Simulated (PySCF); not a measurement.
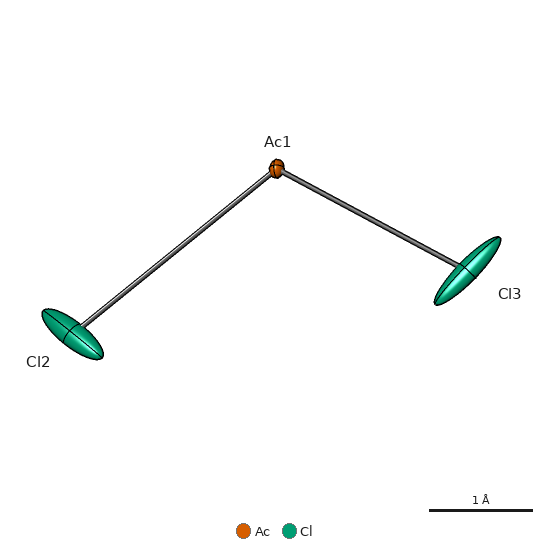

Displacement ellipsoids at the 50 % level, enlarged 2 times, from the internal vibrations of the free molecule (harmonic, no overall translation or rotation; no half-axis is drawn under 0.075 Å). The species has charge +1 and is a spin singlet. Vibrations computed with RKS-based PBE0, Ac Stuttgart RSC 1997 with ECP60, Cl def2-SVP; scalar-relativistic core potentials; density fitting (PySCF 2.14.0). Temperature: 298 K.

Give the displacement parameters, one line for each set of equivalent atoms.

| atom | U_eq (Å²) | rms amplitudes (Å) |
| --- | --- | --- |
| Ac1 | 0.00037 | 0.000, 0.007, 0.032 |
| Cl2, Cl3 | 0.0077 | 0.000, 0.040, 0.147 |

The search tried a few shapes and spins; others may lie lower.

The PySCF run behind this (3 atoms in its input) took 36 s of wall time on 4 threads (processor not recorded).
